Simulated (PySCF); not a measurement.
**C$_{5}$H$_{13}$NOSi: excited-state calculation**

The run: excited-state calculation of C$_{5}$H$_{13}$NOSi. Method and program: TDDFT PBE0/def2-SVPD, vertical, gas phase, core orbitals frozen in the response (PySCF 2.14.0).

The geometry comes from this level: PBE0-D3(BJ)/def2-SVP. It belongs to a series of runs on one base structure; here: H on C replaced by CH2OCH3.

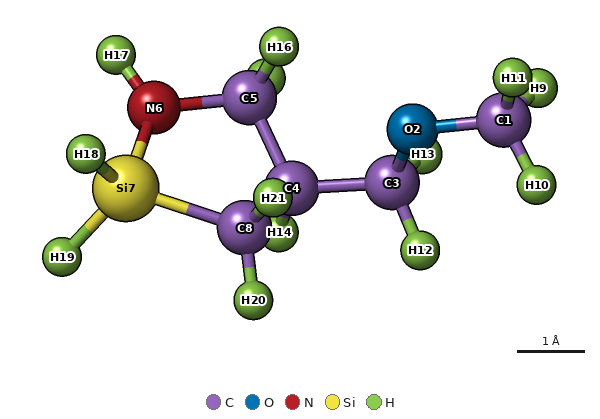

The structure as given in the input (ball-and-stick view, seen at a tilt; atoms are numbered from 1 in the order of the input).

**Input file**
```
{"job": {"kind": "uv", "xc": "PBE0", "basis": "def2-SVPD", "ip": true}, "charge": 0, "multiplicity": 1}
C      3.043097    -0.787853    -0.070682
O      1.669878    -0.625847     0.081184
C      1.194917     0.604401    -0.382039
C     -0.304928     0.686694    -0.167859
C     -0.687538     0.661669     1.318830
N     -2.118112     0.430202     1.383846
Si    -2.728387    -0.472615     0.030494
C     -1.080700    -0.430625    -0.887920
H      3.616839    -0.023742     0.491185
H      3.353762    -0.728273    -1.133278
H      3.313580    -1.780614     0.316228
H      1.426055     0.726813    -1.461279
H      1.700528     1.438813     0.150323
H     -0.636456     1.658236    -0.575417
H     -0.416283     1.625118     1.787687
H     -0.094301    -0.125035     1.825857
H     -2.540789     0.483272     2.300974
H     -3.194228    -1.865206     0.344656
H     -3.869823     0.201715    -0.670436
H     -1.148258    -0.254848    -1.972093
H     -0.559246    -1.390225    -0.736103
```

The first line tells a small driver script what to run in PySCF; the rest is the geometry in Å.

Hardware: 1 CPU thread, shared host.

Command:
```bash
OMP_NUM_THREADS=1 python <driver script> task.json out
```

**Log**
```
coarse grid: 17264 points
cycle   1  E = -616.8492334953  dE =  8.051e-01  |g| = 6.183e-01  |ddm| = 6.470e+00
cycle   2  E = -616.7493497687  dE =  9.988e-02  |g| = 9.323e-01  |ddm| = 1.987e+00
cycle   3  E = -616.9328300120  dE = -1.835e-01  |g| = 6.706e-02  |ddm| = 1.226e+00
cycle   4  E = -616.9334973908  dE = -6.674e-04  |g| = 3.369e-02  |ddm| = 1.339e-01
cycle   5  E = -616.9337481520  dE = -2.508e-04  |g| = 8.243e-03  |ddm| = 5.707e-02
cycle   6  E = -616.9337628837  dE = -1.473e-05  |g| = 2.229e-03  |ddm| = 1.994e-02
cycle   7  E = -616.9337639957  dE = -1.112e-06  |g| = 5.114e-04  |ddm| = 3.951e-03
final grid: 160008 points
cycle   8  E = -617.0194877910  dE = -4.459e-05  |g| = 1.045e-02  |ddm| = 1.633e-01
cycle   9  E = -617.0194687138  dE =  1.908e-05  |g| = 1.423e-02  |ddm| = 3.332e-02
cycle  10  E = -617.0195121798  dE = -4.347e-05  |g| = 1.201e-03  |ddm| = 1.788e-02
cycle  11  E = -617.0195125054  dE = -3.256e-07  |g| = 2.078e-04  |ddm| = 1.861e-03
cycle  12  E = -617.0195125141  dE = -8.732e-09  |g| = 8.562e-05  |ddm| = 6.328e-04
cycle  13  E = -617.0195125158  dE = -1.691e-09  |g| = 2.499e-05  |ddm| = 2.201e-04
cycle  14  E = -617.0195125160  dE = -1.532e-10  |g| = 2.161e-06  |ddm| = 5.221e-05
```

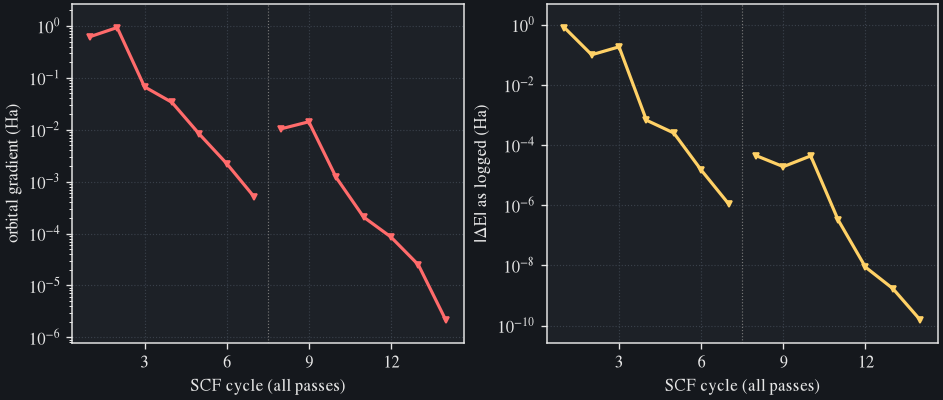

Convergence of the self-consistent field: orbital gradient and size of the energy change against the SCF cycle. The dotted line marks the change from a coarse to the final integration grid. The first 7 cycles use a coarse grid, the final grid takes over at cycle 8, and the field converges after 14 cycles in all.

```
converged SCF energy = -617.0195125160

Static polarisability (au): isotropic 98.545, principal 86.643 91.700 117.292

Singlet excitations
state   eV       nm        f      main configurations
  1   5.7152    216.9   0.00644   H->L+1 0.62, H->L 0.36
  2   5.9569    208.1   0.00347   H->L 0.53, H->L+1 0.33, H->L+2 0.10
  3   6.6373    186.8   0.00850   H->L+2 0.67, H->L+3 0.16
  4   6.7645    183.3   0.00368   H->L+3 0.61, H->L+4 0.17, H->L+2 0.11
  5   6.8785    180.2   0.00334   H->L+5 0.51, H->L+4 0.22, H->L+3 0.15
  6   6.9681    177.9   0.02037   H-1->L 0.42, H->L+5 0.21, H->L+4 0.20
  7   7.0293    176.4   0.01018   H-1->L 0.33, H->L+4 0.28, H->L+5 0.17
  8   7.4282    166.9   0.01860   H->L+6 0.63, H->L+7 0.20
  9   7.5036    165.2   0.00207   H-1->L+1 0.84, H-1->L 0.08
 10   7.5786    163.6   0.00891   H-1->L+2 0.65, H->L+7 0.12, H-1->L 0.08

Triplet excitations (Tamm-Dancoff, eV): 5.4245 5.8347 6.5377 6.6512
Vertical ionisation energy (delta-SCF) = 8.2930 eV
```

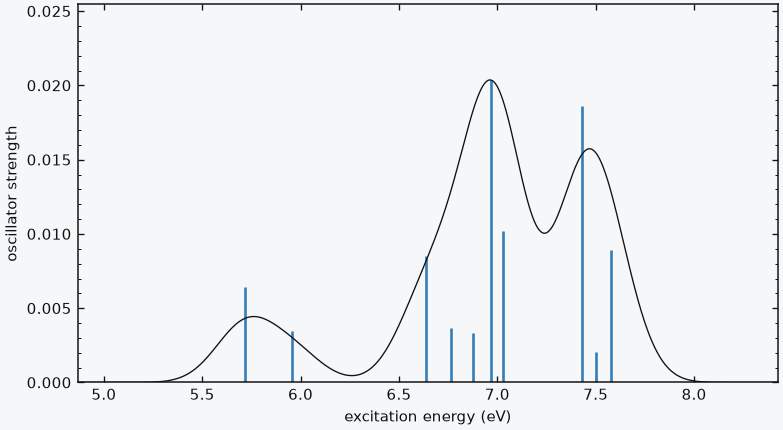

Computed excitations as sticks (degenerate states added up, dark ones marked on the axis), with a Gaussian envelope of 0.35 eV full width at half maximum, scaled to the tallest. Of the 10 states the lowest lies at 5.72 eV (f = 0.006); the strongest line is at 6.97 eV, or 178 nm (f = 0.020).

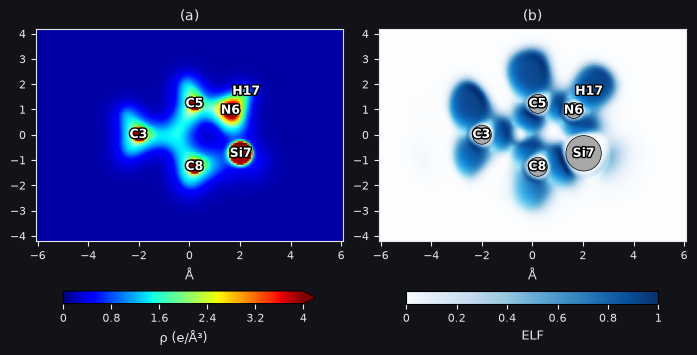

(a) electron density; (b) ELF on the plane of atoms N6, Si7 and C8. Grey discs, where drawn, cover atomic cores. C–N (1.45 Å): ρ at the midpoint is about 1.9 e/Å³; the ELF peaks at about 0.95 between the atoms, which marks a shared electron pair. Si–N (1.74 Å): ρ at the midpoint is about 1.1 e/Å³; the ELF peaks at about 0.90 between the atoms (a shared but strongly polarised pair). C–Si (1.89 Å): ρ at the midpoint is about 0.95 e/Å³; the ELF peaks at about 0.95 between the atoms (a shared electron pair).

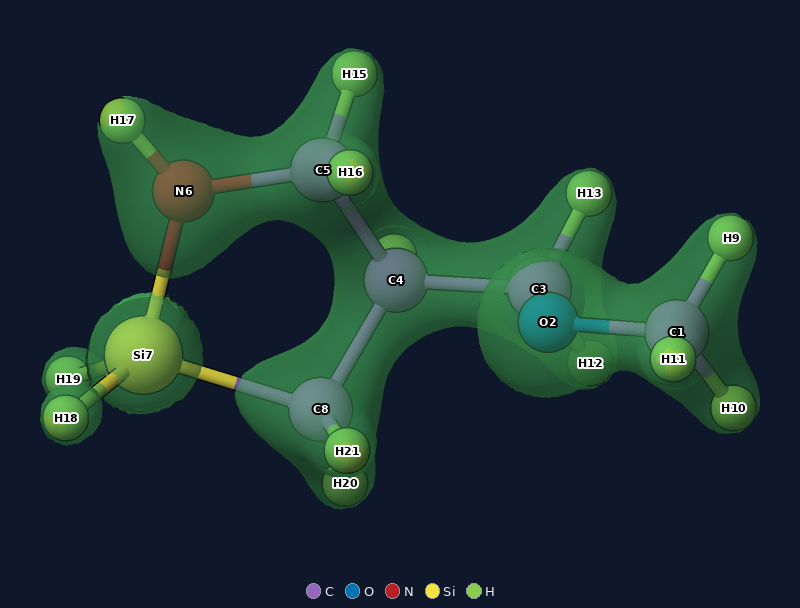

Isosurface of the total electron density at 1 e/Å³ (green), seen at a tilt. At this value the surface falls into four separate pieces. It is pinched off along the Si–N (1.74 Å) contacts. On the grid the lowest density along these lines, outside the cores, is 1.8 e/Å³ (C–O, 1.39 Å), 1.8 e/Å³ (C–N, 1.45 Å), 1.7 e/Å³ (C–C, 1.52 Å) and 0.86 e/Å³ (Si–N, 1.74 Å).

**Results in brief**

| quantity | value |
| --- | --- |
| outcome | converged |
| total energy | −617.019513 hartree |
| HOMO | −6.43 eV |
| LUMO | 0.57 eV |
| dipole moment | 1.77 D |
| mean polarisability | 98.55 a.u. |
| vertical ionisation energy | 8.29 eV |
| lowest singlet excitation | 5.72 eV |
| wall time | 9.1 min |
| peak memory | 1.1 GiB |

Hardware used: one thread of AMD EPYC. The machine was shared with other jobs.
